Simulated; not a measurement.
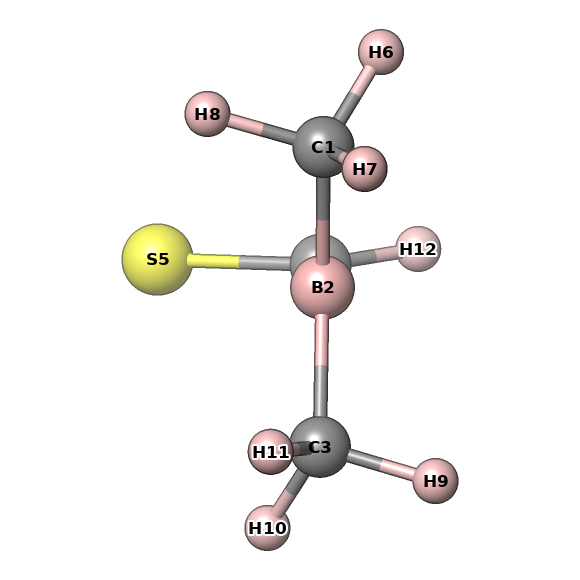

C4 lies behind B2. The molecule seen nearly along the B2–C4 bond, B2 in front. Distant atoms are faded towards the background colour. The computed structure is the end point of a PBE0-D4/def2-TZVP optimisation. No frequency run is at hand to confirm it as a minimum.

Q: What is the torsion angle C1–B2–C4–S5? The sign is positive where the front bond must turn clockwise to cover the back bond.

A: −91°, about perpendicular.

Time and hardware: the PBE0-D4/def2-TZVP relaxation behind this (12 atoms in its input) needed 3.9 min of wall time on 4 threads of Arm Neoverse V1. The host was shared, so the time is rough. The program was a development build.
